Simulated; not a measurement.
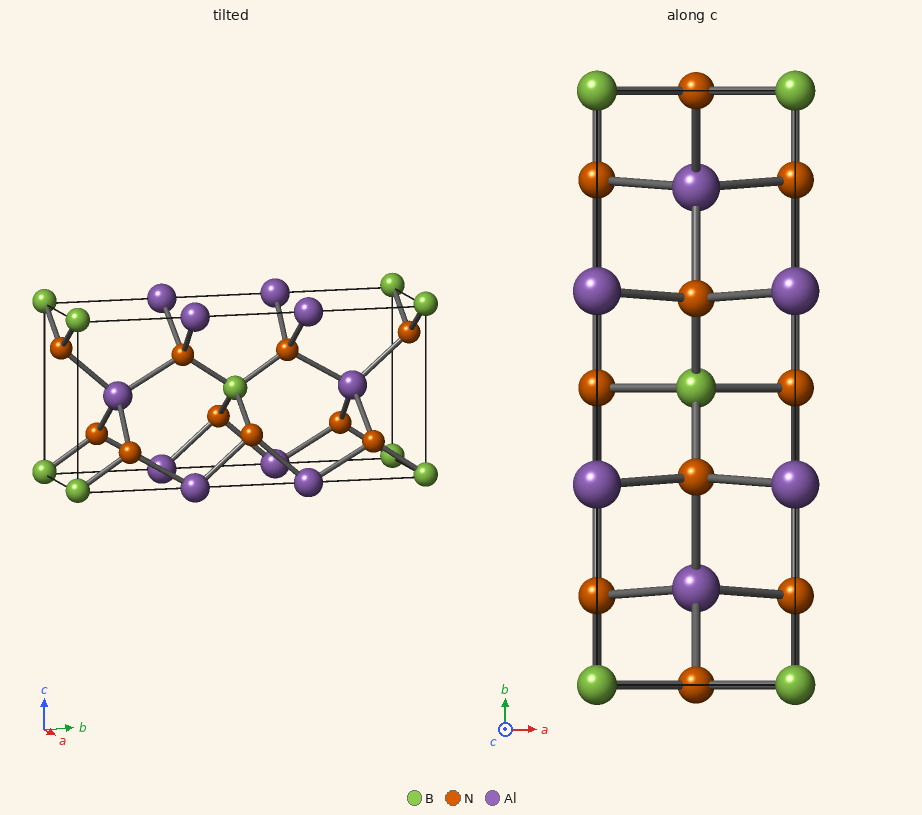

The figure gives a ball-and-stick picture of the atoms, viewed slightly off an axis and along the c axis. The conventional unit cell is drawn as a box.

Al$_{2}$BN$_{3}$, space group Imm2 (No. 44), a = 2.912 Å, b = 8.727 Å, c = 4.171 Å, α = 90.00°, β = 90.00°, γ = 90.00°. The initial geometry was a structure type filled with these elements by a generator (whether the compound takes this form wasn't checked). Earlier steps of the study, as a rule a relaxation of our own, may have changed the cell and positions, so they can lie some per cent off the listed ones. A calculation with the program used it as input.

This one geometry was computed with an electronic-structure code (DFT, plane waves, PAW) at four levels of theory: PBE, r2SCAN, HSE06 and PBE0. It was relaxed beforehand with r2SCAN.

Which level gives the highest pressure at this volume, and what does that say about its equilibrium volume?

Highest: PBE (4.6 GPa), which points to the largest equilibrium volume. Lowest, with the smallest volume: HSE06 (-1.7 GPa) and PBE0 (-1.7 GPa). Levels within 0.5 GPa of each other can't be told apart.

How does the band gap change with the level of theory?

PBE: a gap of 3.04 eV, indirect; r2SCAN: a gap of 3.60 eV, indirect; HSE06: a gap of 4.27 eV, indirect; PBE0: a gap of 5.01 eV, indirect.

Collect the results in a table.

| level | cutoff (eV) | k-mesh of the run's cell | gap (eV) | pressure (GPa) |
| --- | --- | --- | --- | --- |
| PBE | 420 | 10×10×10 | 3.04 | 4.6 |
| r2SCAN | 500 | 10×10×10 | 3.60 | 0.0 |
| HSE06 | 420 | 6×6×6 | 4.27 | -1.7 |
| PBE0 | 420 | 6×6×6 | 5.01 | -1.7 |

Gaps are taken on the k-mesh, the band path or extra points of each run.

Wall time of the runs with 6 atoms in the input: PBE band structure, 12 s; r2SCAN single point, 24 s; HSE06 single point, 3.7 min; PBE0 single point, 4.6 min. They ran on 4 threads of Intel Xeon at 2.5 GHz (Skylake/Cascade Lake). Launch command: `dft run input.yaml --threads 4 --pin off --max-ram 6451MiB --backend cpu --events-out ev --progress --plain --runs-dir out`. This isn't a like-for-like benchmark. The hosts were shared, so the times are rough. The program was a development build.
